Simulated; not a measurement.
**C2H5GaO (SMILES [GaH2][CH]1CO1): density, localisation and related maps**

Input file:

```
crystal:
  periodic: [false, false, false]
  atoms:
    - { symbol: Ga, position_ang: [-0.69551, 1.0815, -0.7766] }
    - { symbol: C, position_ang: [0.89621, 0.16303, -0.0327] }
    - { symbol: C, position_ang: [0.27694, -0.78773, 0.88668] }
    - { symbol: O, position_ang: [-0.07228, -0.88566, -0.46765] }
    - { symbol: H, position_ang: [-0.7783, 1.34999, -2.29607] }
    - { symbol: H, position_ang: [-1.86145, 1.25832, 0.22926] }
    - { symbol: H, position_ang: [1.90605, -0.10058, -0.35084] }
    - { symbol: H, position_ang: [-0.51672, -0.44272, 1.55206] }
    - { symbol: H, position_ang: [0.84505, -1.63614, 1.25586] }
basis:
  gaussian: { orbitals: def2-SVP }
hamiltonian:
  xc: revpbe
  dispersion: d4
relax:
  f_tol: 0.02
  max_steps: 40
output:
  orbitals: {}
```

Launched as:

```sh
dft run input.yaml --threads 2 --pin off --max-ram 3072MiB --backend cpu --events-out ev --progress --plain --runs-dir out
```

The fields are those of the relaxed geometry.

All numbers below come from an electronic-structure code, RKS revPBE-D4/def2-SVP.

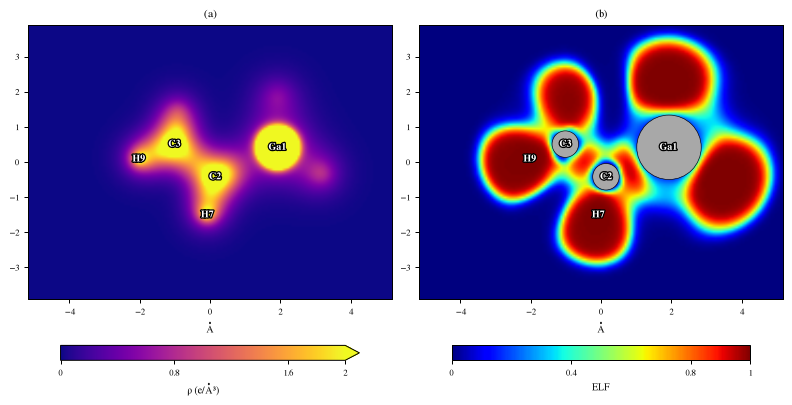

Figure 1. (a) total electron density; (b) electron localisation function on the plane of atoms C3, C2 and H7. Grey discs cover the atomic cores in the ELF map.

**Interpret the plot.**

- Atoms in the plane: Ga, C and H.
- C–C (1.48 Å): ρ is about 1.6 e/Å³ halfway; the ELF peaks at about 0.90 between the atoms (a shared electron pair).
- C–Ga (1.98 Å): the density is about 0.76 e/Å³ at the midpoint; the ELF peaks at about 0.95 in the valence shell of C, 0.7 Å from its nucleus, and is about 0.55 at the midpoint.
- C–H (1.11 Å): ρ at the midpoint is about 1.9 e/Å³; the ELF climbs to about 1 towards the hydrogen, as it does in any bond to H: a covalent bond by its length.

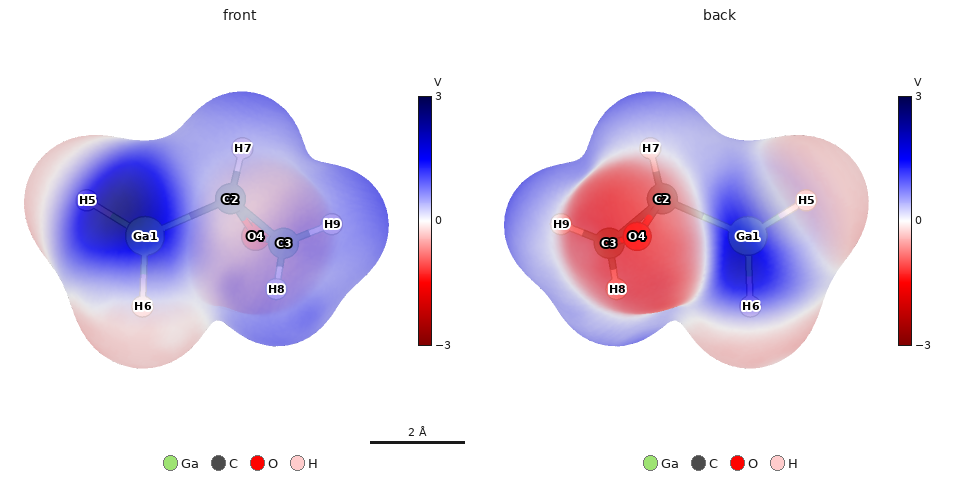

Figure 2. The molecular electrostatic potential painted on the density surface at 0.002 e/bohr³, seen from the front and from behind; the colour scale runs from red (negative) to blue (positive).

**Which sites attract a positive test charge, and which a negative one?**

A positive charge is drawn to the negative regions and a negative charge to the positive ones. The most negative region (about −1.3 V) lies over O4, the most positive (about +2.5 V) over Ga1. O4 is a likely acceptor of a hydrogen bond.

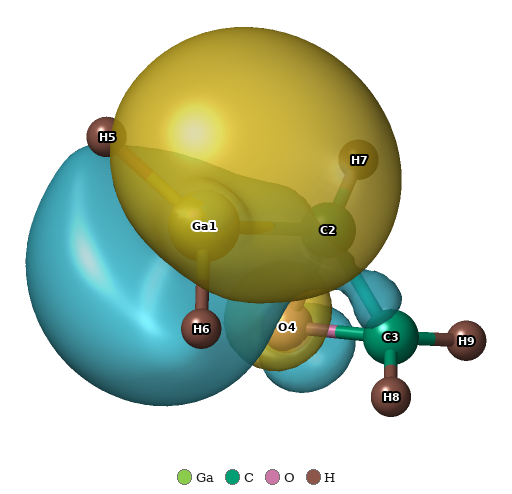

Figure 3. One frontier orbital at ±0.08 Å⁻³ᐟ² (yellow and cyan are the two phases), seen at an oblique angle.

**Which orbital is it: HOMO or LUMO?**

The LUMO, at −2.11 eV. By Hirshfeld shares it lies mainly on Ga1 (about 75 %), O4 (about 10 %) and C2 (about 5 %).

The revPBE-D4/def2-SVP relaxation behind this (9 atoms in its input) took 40 s of wall time on 2 threads of Arm Neoverse N1, with a peak memory of 0.15 GiB. The host was shared with other jobs. The program was a development build.
